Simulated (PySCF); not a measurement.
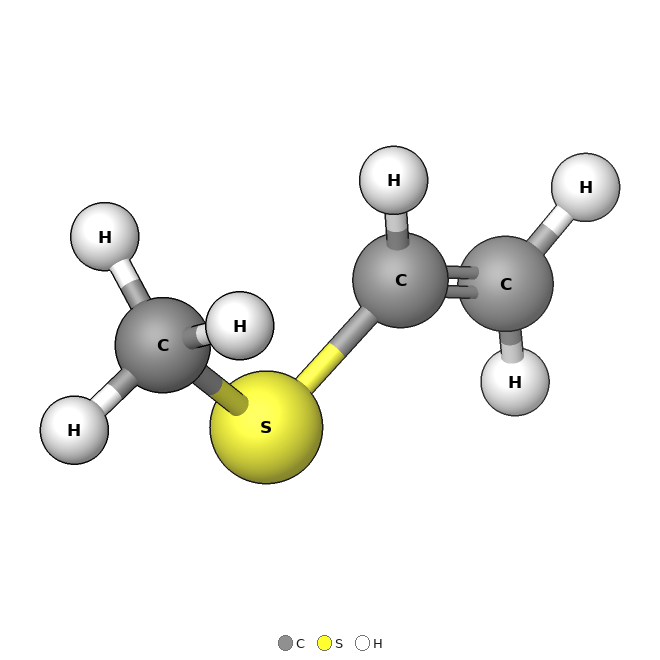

A ball-and-stick model of a molecule.

The computed structure is the end point of a PBE0-D3(BJ)/def2-SVP optimisation. No frequency run is at hand to confirm it as a minimum.

Describe the molecule.

The molecule is C₃H₆S. As SMILES it reads `C=CSC`. It has no ring. Among its groups: alkene, thioether. Coordination: 2 C trigonal planar; 1 S bent; 1 C tetrahedral.

Time and hardware: the PBE0-D3(BJ)/def2-SVP geometry optimisation behind this (10 atoms in its input) took 17 s on one thread (processor not recorded).
